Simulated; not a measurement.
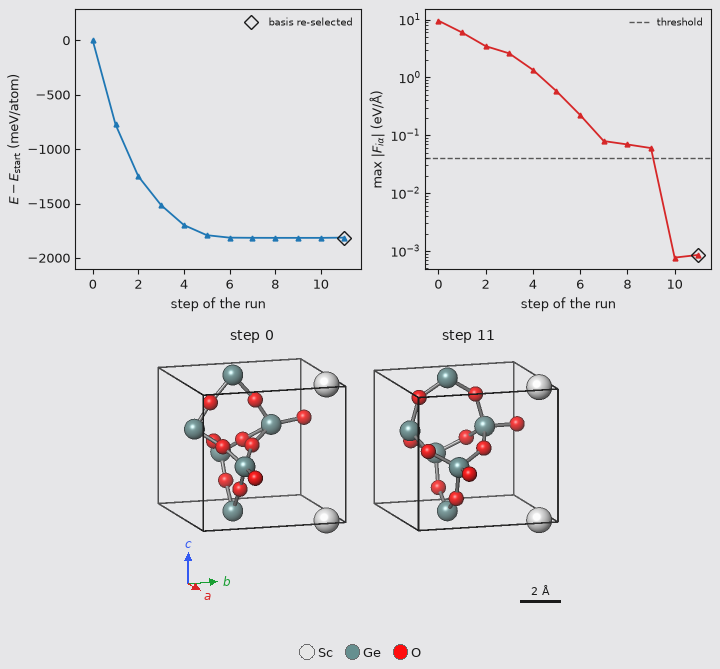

First and last geometry of a relaxation of crystalline ScGe₅O₁₀ (a generated structure, set up in P-4m2) (coarse preliminary run), with the history of the run. Style: ball-and-stick. Shown: the cell of the calculation (origin shifted), slightly off an axis.

Level of theory: DFT PBE, scalar-relativistic, plane waves, PAW. Settings: plane-wave cutoff 420 eV; k-point mesh 2 × 2 × 4; occupations gaussian; smearing width 0.1 eV; no spin polarisation; cell and atoms relaxed; force threshold 0.04 eV/Å; at most 70 steps.

What do the curves and the structures tell?

Answer. It converged. The largest moves relative to the cell, 1.02 Å, are those of O atoms. By element the largest moves are O 1.02 Å, Ge 0.01 Å. Sc stays in place. The drawn cell changes as follows: a = b 7.616 → 7.464 Å (−2.0 %), c 7.073 → 6.917 Å (−2.2 %); the volume changes by −6.1 %. Among the contacts that change: O–O 1.559 → 2.970 Å, Ge–O 1.576 → 1.771 Å, Ge–O 1.716 → 1.775 Å, Ge–O 1.820 → 1.771 Å. Bond angles that change, for instance: O–Ge–O 144.0° → 107.1°, O–Ge–O 82.7° → 116.7°, Ge–O–Ge 171.3° → 137.7°. The space group stays P-4m2 (No. 115). Over 10 accepted moves (11 points after the start) the energy falls by 1814 meV per atom. The largest force component goes from 9.6 to 0.00085 eV/Å. Pressure: 25.39 GPa at the start and −0.16 GPa at the end. At 1 point the geometry stayed and the basis and grid were re-selected for the new cell (energy shift of 2.2 meV per atom at most each time).

Limits of the set-up: the k-point mesh may be coarse for a cell with partly filled bands; an odd number of electrons was run without spin polarisation, which fails if the electron would localise.

Run time: the PBE cell relaxation behind this (16 atoms in its input) needed 8.3 min of wall time on one thread of Arm Neoverse V1, with a peak memory of 0.7 GiB. Launch command: `dft run input.yaml --threads 1 --pin off --max-ram 2560MiB --backend cpu --events-out ev --progress --plain --runs-dir out`. The host was shared, so the time is rough. The program was a development build.
